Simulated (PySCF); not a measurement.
Frequency calculation of CCl$_{3}$ (charge +1)

- system: CCl$_{3}$, charge +1
- method: RKS-based PBE0, C def2-TZVP, Cl def2-TZVP; non-relativistic Hamiltonian; density fitting (PySCF 2.14.0)

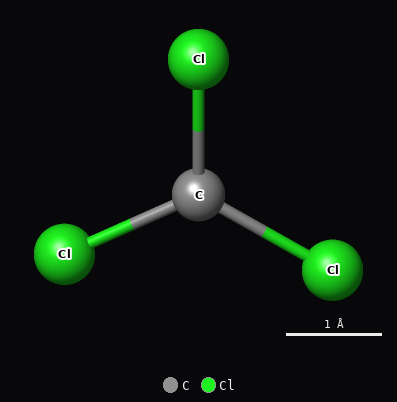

Figure 1. The input geometry (ball-and-stick view, seen at a tilt). Bond lengths as drawn: C–Cl 1.64 Å.

Input file
```python
from pyscf import gto, scf, dft
mol = gto.M(atom='''
C      0.000000     0.000000     0.000000
Cl     1.640751     0.000000     0.000000
Cl    -0.820375     1.420932     0.000000
Cl    -0.820375    -1.420932     0.000000''',
    basis={'C': 'def2-TZVP', 'Cl': 'def2-TZVP'},
    charge=1, spin=0)
mf = dft.RKS(mol, xc='PBE0')
mf.grids.atom_grid = (75, 302)
aux = {'C': 'def2-universal-JKFIT', 'Cl': 'def2-universal-JKFIT'}
mf = mf.density_fit(auxbasis=aux)
mf.conv_tol = 1e-09
mf.diis_space = 10
mf.max_cycle = 60
mf.verbose = 4
mf.kernel()
```

The script is an equivalent of the set-up of the self-consistent field. The run itself was carried out by a driver, which started from the orbitals of the step before it where there was one and computed the further properties.

Machine: 4 threads of Intel Xeon (Granite Rapids), 32 GiB of memory available, shared host.

Launched with:
```bash
OMP_NUM_THREADS=4 python axn.py task.json out
```

Output
```
init E= -1417.90755169205
  HOMO = -0.568218973705811  LUMO = -0.366446732391122  gap/eV = 5.49050
cycle= 1 E= -1417.90755169204  delta_E= 6.37e-12  |g|= 5.07e-06  |ddm|= 6.43e-06
  HOMO = -0.568218854441731  LUMO = -0.366446029980075  gap/eV = 5.49052
Extra cycle  E= -1417.90755169203  delta_E= 1.32e-11  |g|= 8.47e-06  |ddm|= 9.91e-06
converged SCF energy = -1417.90755169203
```

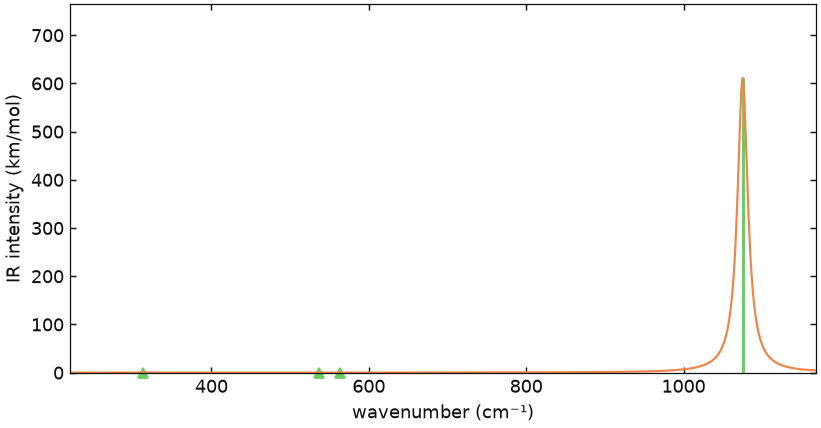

Figure 2. Harmonic infrared spectrum, unscaled: sticks (degenerate modes added up, dark ones marked on the axis) with a Lorentzian envelope of 16 cm⁻¹ full width, scaled to the tallest stick. 6 modes from 314 to 1075 cm⁻¹, none imaginary. The strongest line is at 1075 cm⁻¹ (611 km/mol). All modes, in cm⁻¹ (km/mol): 314 (0.3), 314 (0.3), 536 (0.1), 564 (0.0), 1075 (306), 1075 (306).

Summary

```json
{"quantity": "outcome", "value": "converged"}
{"quantity": "total energy", "value": "−1417.907552 hartree"}
{"quantity": "HOMO", "value": "−15.46 eV"}
{"quantity": "LUMO", "value": "−9.97 eV"}
{"quantity": "zero-point energy", "value": "0.008834 hartree"}
{"quantity": "wavenumbers, lowest and highest", "value": "314 and 1075 cm⁻¹"}
{"quantity": "wall time", "value": "21 s (CPU time 68 s)"}
{"quantity": "peak memory", "value": "1.5 GiB"}
```
